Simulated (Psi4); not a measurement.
**Excited-state calculation, with input and output: BH2O**

The run: excited-state calculation of BH2O, multiplicity 2, SMILES B[O]. Method and program: TDA (B97-D)/cc-pVDZ, UKS (Psi4 1.11).

The geometry comes from this level: PBE0-D4/def2-TZVP.

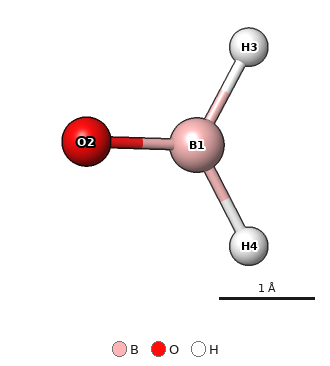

**Figure 1.** The structure (ball-and-stick view, seen at a tilt; atoms are numbered from 1 in the order of the input). Bond lengths as drawn: B–H 1.21 Å and B–O 1.28 Å.

Input file (run.py)
```python
import psi4

psi4.set_memory('1600 MB')
psi4.set_num_threads(1)
psi4.core.set_output_file('output.dat', False)

with open('bh2o.xyz') as f:
    atoms = ''.join(f.readlines()[2:])
molecule = psi4.geometry('0 2\n' + atoms + '')

psi4.set_options(dict(basis='cc-pVDZ', reference='uks', scf_type='mem_df', save_jk=True, ints_tolerance=1e-10))

from psi4.driver.procrouting.response.scf_response import tdscf_excitations
e_tot, wfn = psi4.energy("b97-d", return_wfn=True)
states = tdscf_excitations(wfn, states=5, tda=True)
for k, s in enumerate(states, 1):
    print(f"root {k}: {s['EXCITATION ENERGY'] * 27.211386:.4f} eV  f = {s['OSCILLATOR STRENGTH (LEN)']:.4f}  {s['SYMMETRY']}")
print('E =', round(e_tot, 9))
for k, v in sorted(psi4.core.scalar_variables().items()):
    print(f'{k:45s} {v:18.10f}')
```

File bh2o.xyz
```
4
BH2O
B     -0.001100    -0.010300    -0.015100
O      1.025300    -0.340800     0.676900
H     -1.052600    -0.587700     0.151600
H      0.083900     0.878500    -0.833600
```

Run as:
```bash
python run.py
```

The program's output
```
=> Loading Basis Set <=

    Name: CC-PVDZ
    Role: ORBITAL
    Keyword: BASIS

   => B97-D: Empirical Dispersion <=

        s6 =       1.250000
    alpha6 =      20.000000
       sr6 =       1.100000

         ---------------------------------------------------------
                                   SCF
                              UKS Reference
                        1 Threads,   1525 MiB Core
         ---------------------------------------------------------

  ==> Geometry <==

    Molecular point group: c1
    Full point group: C1

    Geometry (in Angstrom), charge = 0, multiplicity = 2:

       Center              X                  Y                   Z               Mass
    ------------   -----------------  -----------------  -----------------  -----------------
         B           -0.532156672254     0.171347513245    -0.358774196609    11.009305360000
         O            0.494243327746    -0.159152486755     0.333225803391    15.994914619570
         H           -1.583656672254    -0.406052486755    -0.192074196609     1.007825032230
         H           -0.447156672254     1.060147513245    -1.177274196609     1.007825032230

  Running in c1 symmetry.

  Rotational constants: A =      7.58240  B =      1.18840  C =      1.02738 [cm^-1]
  Rotational constants: A = 227314.51332  B =  35627.23288  C =  30799.92896 [MHz]
  Nuclear repulsion =   25.066185915136671

  Charge       = 0
  Multiplicity = 2
  Electrons    = 15
  Nalpha       = 8
  Nbeta        = 7

  ==> Algorithm <==

  SCF Algorithm Type is MEM_DF.
  DIIS enabled.
  MOM disabled.
  Fractional occupation disabled.
  Guess Type is SAD.
  Energy threshold   = 1.00e-06
  Density threshold  = 1.00e-06
  Integral threshold = 1.00e-10

  ==> Primary Basis <==

  Basis Set: CC-PVDZ
    Blend: CC-PVDZ
    Number of shells: 18
    Number of basis functions: 38
    Number of Cartesian functions: 40
    Spherical Harmonics?: true
    Max angular momentum: 2

  ==> DFT Potential <==

   => LibXC <=

    Version 7.1.2

   => Composite Functional: B97-D <=

    B97-D GGA Exchange-Correlation Functional

    Deriv               =              1
    GGA                 =           TRUE
    Meta                =          FALSE

    Exchange Hybrid     =          FALSE
    MP2 Hybrid          =          FALSE

   => Exchange-Correlation Functionals <=

    1.0000       Becke 97-D

   => LibXC Density Thresholds  <==

    XC_GGA_XC_B97_D:  1.00E-14

   => Molecular Quadrature <=

    Radial Scheme          =       TREUTLER
    Pruning Scheme         =           NONE
    Nuclear Scheme         =       TREUTLER

    Blocking Scheme        =         OCTREE
    BS radius alpha        =              1
    Pruning alpha          =              1
    Radial Points          =             75
    Spherical Points       =            302
    Total Points           =          87402
    Total Blocks           =            698
    Max Points             =            255
    Max Functions          =             38
    Weights Tolerance      =       1.00E-15

   => Loading Basis Set <=

    Name: (CC-PVDZ AUX)
    Role: JKFIT
    Keyword: DF_BASIS_SCF

  ==> Integral Setup <==

  DFHelper Memory: AOs need 0.002 GiB; user supplied 1.024 GiB.
  SCF_SUBTYPE=INCORE selected. In-core MEM_DF algorithm will be used.
  Using in-core AOs.

  ==> MemDFJK: Density-Fitted J/K Matrices <==

    J tasked:                   Yes
    K tasked:                    No
    wK tasked:                   No
    Memory [MiB]:              1048
    Algorithm:                 Core
    Schwarz Cutoff:           1E-10
    Mask sparsity (%):       0.0000
    Fitting Condition:        1E-10

   => Auxiliary Basis Set <=

  Basis Set: (CC-PVDZ AUX)
    Blend: CC-PVDZ-JKFIT
    Number of shells: 66
    Number of basis functions: 186
    Number of Cartesian functions: 212
    Spherical Harmonics?: true
    Max angular momentum: 3

  Cached 100.0% of DFT collocation blocks in 0.094 [GiB].

  Minimum eigenvalue in the overlap matrix is 1.8269800447E-02.
  Reciprocal condition number of the overlap matrix is 4.7098867710E-03.
    Using symmetric orthogonalization.

  ==> Pre-Iterations <==

  SCF Guess: Superposition of Atomic Densities via on-the-fly atomic UHF (no occupation information).

   -------------------------
    Irrep   Nso     Nmo
   -------------------------
     A         38      38
   -------------------------
    Total      38      38
   -------------------------

  ==> Iterations <==

                           Total Energy        Delta E     RMS |[F,P]|

   @DF-UKS iter SAD:  -100.65645073043058   -1.00656e+02   0.00000e+00
   @DF-UKS iter   1:  -101.06291193483699   -4.06461e-01   1.37007e-02 DIIS/ADIIS
   @DF-UKS iter   2:  -100.47200379176357    5.90908e-01   3.15193e-02 DIIS/ADIIS
   @DF-UKS iter   3:  -101.17806685623009   -7.06063e-01   3.67318e-03 DIIS/ADIIS
   @DF-UKS iter   4:  -101.18940306831990   -1.13362e-02   1.86145e-03 DIIS/ADIIS
   @DF-UKS iter   5:  -101.19171807228349   -2.31500e-03   4.87157e-04 DIIS/ADIIS
   @DF-UKS iter   6:  -101.19191483837733   -1.96766e-04   6.53461e-05 DIIS
   @DF-UKS iter   7:  -101.19192315428073   -8.31590e-06   2.50111e-05 DIIS
   @DF-UKS iter   8:  -101.19192385585829   -7.01578e-07   2.06247e-06 DIIS
   @DF-UKS iter   9:  -101.19192386418636   -8.32807e-09   4.36545e-07 DIIS
  Energy and wave function converged.

  ==> Post-Iterations <==

   Electrons on quadrature grid:
      Nalpha   =    7.9999996148 ; deviation = -3.852e-07
      Nbeta    =    7.0000001313 ; deviation = 1.313e-07
      Ntotal   =   14.9999997461 ; deviation = -2.539e-07

   @Spin Contamination Metric:   6.589764469E-03
   @S^2 Expected:                7.500000000E-01
   @S^2 Observed:                7.565897645E-01
   @S   Expected:                5.000000000E-01
   @S   Observed:                5.000000000E-01

    Orbital Energies [Eh]
    ---------------------

    Alpha Occupied:

       1A    -18.815532     2A     -6.564720     3A     -0.938823
       4A     -0.459609     5A     -0.405574     6A     -0.370299
       7A     -0.335917     8A     -0.274059

    Alpha Virtual:

       9A     -0.039560    10A      0.094714    11A      0.113612
      12A      0.189091    13A      0.222889    14A      0.282920
      15A      0.283578    16A      0.473235    17A      0.533892
      18A      0.572694    19A      0.586345    20A      0.763474
      21A      0.793269    22A      0.939552    23A      0.949363
      24A      1.001611    25A      1.096338    26A      1.225052
      27A      1.465296    28A      1.514391    29A      1.530716
      30A      1.546492    31A      1.929056    32A      2.097292
      33A      2.122300    34A      2.506780    35A      2.604030
      36A      2.771036    37A      3.006360    38A      3.175214

    Beta Occupied:

       1A    -18.804077     2A     -6.564993     3A     -0.894562
       4A     -0.443562     5A     -0.364235     6A     -0.347493
       7A     -0.313742

    Beta Virtual:

       8A     -0.207195     9A     -0.034506    10A      0.094635
      11A      0.115924    12A      0.195455    13A      0.229377
      14A      0.281988    15A      0.288296    16A      0.479266
      17A      0.539943    18A      0.577298    19A      0.589742
      20A      0.765713    21A      0.799566    22A      0.952124
      23A      0.954798    24A      1.041433    25A      1.134006
      26A      1.242976    27A      1.491884    28A      1.542615
      29A      1.561021    30A      1.571606    31A      1.954873
      32A      2.126590    33A      2.146012    34A      2.570393
      35A      2.667972    36A      2.787596    37A      3.055478
      38A      3.204128

    Final Occupation by Irrep:
              A
    DOCC [     7 ]
    SOCC [     1 ]
    NA   [     8 ]
    NB   [     7 ]

  @DF-UKS Final Energy:  -101.19192386418636

   => Energetics <=

    Nuclear Repulsion Energy =             25.0661859151366713
    One-Electron Energy =                -187.1681094269415269
    Two-Electron Energy =                  74.2004803237616670
    DFT Exchange-Correlation Energy =     -13.2894027027759520
    Empirical Dispersion Energy =          -0.0010779733672344
    VV10 Nonlocal Energy =                  0.0000000000000000
    Total Energy =                       -101.1919238641863643

  UHF NO Occupations:
  HONO-2 :    6  A 1.9990240
  HONO-1 :    7  A 1.9984007
  HONO-0 :    8  A 1.0000000
  LUNO+0 :    9  A 0.0015993
  LUNO+1 :   10  A 0.0009760
  LUNO+2 :   11  A 0.0003118
  LUNO+3 :   12  A 0.0002312

Computation Completed

Properties will be evaluated at   0.000000,   0.000000,   0.000000 [a0]

Properties computed using the SCF density matrix

 Multipole Moments:

 ------------------------------------------------------------------------------------
     Multipole            Electronic (a.u.)      Nuclear  (a.u.)        Total (a.u.)
 ------------------------------------------------------------------------------------

 L = 1.  Multiply by 2.5417464519 to convert [e a0] to [Debye]
 Dipole X            :          0.9597463           -1.3939566           -0.4342103
 Dipole Y            :         -0.3092167            0.4490229            0.1398062
 Dipole Z            :          0.6472384           -0.9399742           -0.2927359
 Magnitude           :                                                    0.5420135

 ------------------------------------------------------------------------------------

	total time  =          2 seconds =       0.03 minutes

******************************************************************************************
**********                               WARNING                                **********
**********       The names of excited state variables changed between 1.5       **********
**********     and 1.6. For a quick solution, remove the symmetry specifier     **********
**********   from the variable name. For full details, see 'Notes on Psivars'   **********
**********                        in the documentation.                         **********
******************************************************************************************

         ---------------------------------------------------------
                         TDSCF excitation energies
         ---------------------------------------------------------

  ==> Options <==

     Residual threshold  : 1.0000e-04
     Initial guess       : denominators
     Reference           : UHF
     Solver type         : TDA (Davidson)

  ==> Requested Excitations <==

      5 singlet states with A symmetry

  ==> Seeking the lowest 5 singlet states with A symmetry

                         Generalized Davidson Solver

  ==> Options <==

    Max number of iterations        = 60
    Eigenvector tolerance           = 1.0000e-04
    Max number of expansion vectors = 1000

  => Iterations <=
                           Max[D[value]]     Max[|R|]   # vectors
  DavidsonSolver iter   1:   2.58013e-01  9.51278e-02     20
  DavidsonSolver iter   2:   1.14359e-02  1.62474e-02     25
  DavidsonSolver iter   3:   2.11961e-04  2.62904e-03     30
  DavidsonSolver iter   4:   7.56299e-06  2.67894e-04     33
  DavidsonSolver iter   5:   7.13716e-08  8.40567e-05     35      Converged

******************************************************************************************
**********                               WARNING                                **********
**********  Length-gauge rotatory strengths are **NOT** gauge-origin invariant  **********
******************************************************************************************

                                    Excitation Energy         Total Energy        Oscillator Strength             Rotatory Strength
     #   Sym: GS->ES (Trans)        au              eV              au          au (length)    au (velocity)    au (length)    au (velocity)
    ---- -------------------- --------------- --------------- --------------- --------------- --------------- --------------- ---------------
     1        A->A (1 A)       0.09801         2.66692        -101.09392       0.0000          0.0000         -0.0000          0.0000
     2        A->A (1 A)       0.14092         3.83452        -101.05101       0.0020          0.0000          0.0000          0.0000
     3        A->A (1 A)       0.18541         5.04519        -101.00652       0.0666          0.0002         -0.0000         -0.0000
     4        A->A (1 A)       0.23218         6.31792        -100.95974       0.0000          0.0000          0.0000          0.0000
     5        A->A (1 A)       0.25302         6.88516        -100.93890       0.0022          0.0000          0.0000          0.0000

Contributing excitations
Only contributions with abs(coeff) > 1.00e-01 will be printed:

Excited State    1 (1 A):   0.09801 au   464.90 nm f = 0.0000
Alpha orbitals:
  Sums of squares: Xssq =  4.155348e-03
Beta orbitals:
  Sums of squares: Xssq =  9.958447e-01
      7a (b) ->   8a (b)    0.997535 (99.508%)

Excited State    2 (1 A):   0.14092 au   323.34 nm f = 0.0020
Alpha orbitals:
  Sums of squares: Xssq =  3.507758e-03
Beta orbitals:
  Sums of squares: Xssq =  9.964922e-01
      6a (b) ->   8a (b)    0.992861 (98.577%)

Excited State    3 (1 A):   0.18541 au   245.75 nm f = 0.0666
Alpha orbitals:
  Sums of squares: Xssq =  7.435372e-02
      7a (a) ->   9a (a)   -0.234524 ( 5.500%)
Beta orbitals:
  Sums of squares: Xssq =  9.256463e-01
      5a (b) ->   8a (b)    0.931536 (86.776%)
      7a (b) ->   9a (b)   -0.234133 ( 5.482%)

Excited State    4 (1 A):   0.23218 au   196.24 nm f = 0.0000
Alpha orbitals:
  Sums of squares: Xssq =  9.947101e-01
      8a (a) ->   9a (a)   -0.997015 (99.404%)
Beta orbitals:
  Sums of squares: Xssq =  5.289871e-03

Excited State    5 (1 A):   0.25302 au   180.07 nm f = 0.0022
Alpha orbitals:
  Sums of squares: Xssq =  4.492685e-01
      7a (a) ->   9a (a)    0.665203 (44.249%)
Beta orbitals:
  Sums of squares: Xssq =  5.507315e-01
      7a (b) ->   9a (b)   -0.739348 (54.664%)

******************************************************************************************
**********                               WARNING                                **********
**********       The names of excited state variables changed between 1.5       **********
**********     and 1.6. For a quick solution, remove the symmetry specifier     **********
**********   from the variable name. For full details, see 'Notes on Psivars'   **********
**********                        in the documentation.                         **********
******************************************************************************************
```

Standard output
```
root 1: 2.6669 eV  f = 0.0000  A
root 2: 3.8345 eV  f = 0.0020  A
root 3: 5.0452 eV  f = 0.0666  A
root 4: 6.3179 eV  f = 0.0000  A
root 5: 6.8852 eV  f = 0.0022  A
E = -101.191923864
B97-D DISPERSION CORRECTION ENERGY                 -0.0010779734
CURRENT ENERGY                                   -101.1919238642
CURRENT REFERENCE ENERGY                         -101.1919238642
DD SOLVATION ENERGY                                 0.0000000000
DFT FUNCTIONAL TOTAL ENERGY                      -101.1908458908
DFT TOTAL ENERGY                                 -101.1919238642
DFT VV10 ENERGY                                     0.0000000000
DFT XC ENERGY                                     -13.2894027028
DISPERSION CORRECTION ENERGY                       -0.0010779734
GRID ELECTRONS ALPHA                                7.9999996148
GRID ELECTRONS BETA                                 7.0000001313
GRID ELECTRONS TOTAL                               14.9999997461
NUCLEAR REPULSION ENERGY                           25.0661859151
ONE-ELECTRON ENERGY                              -187.1681094269
PCM POLARIZATION ENERGY                             0.0000000000
PE ENERGY                                           0.0000000000
SCF ITERATION ENERGY                             -101.1919238642
SCF ITERATIONS                                      9.0000000000
SCF TOTAL ENERGY                                 -101.1919238642
TWO-ELECTRON ENERGY                                74.2004803238
XC GRID RADIAL POINTS                              75.0000000000
XC GRID SPHERICAL POINTS                          302.0000000000
XC GRID TOTAL POINTS                            87402.0000000000
```

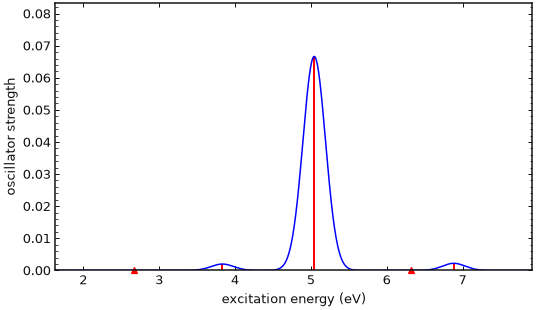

**Figure 2.** Computed excitations as sticks (degenerate states added up, dark ones marked on the axis), with a Gaussian envelope of 0.35 eV full width at half maximum, scaled to the tallest. Of the 5 states the lowest lies at 2.67 eV (f = 0.000); the strongest line is at 5.05 eV, or 246 nm (f = 0.067).

Results in brief

| quantity | value |
| --- | --- |
| outcome | converged |
| total energy | −101.191924 hartree |
| dispersion energy | −0.001078 hartree |
| basis functions | 38 |
| ⟨S²⟩ | 0.757 |
| dipole moment | 1.38 D |
| lowest excitation | 2.67 eV |
| hardware | 1 thread of INTEL XEON PLATINUM @ 2.30GHz (Emerald Rapids), 24 GiB of memory available, shared host |
| wall time | 6 s |
| peak memory | 0.32 GiB |

Notes

Settings chosen away from the usual ones: ints_tolerance set to 1e-10.
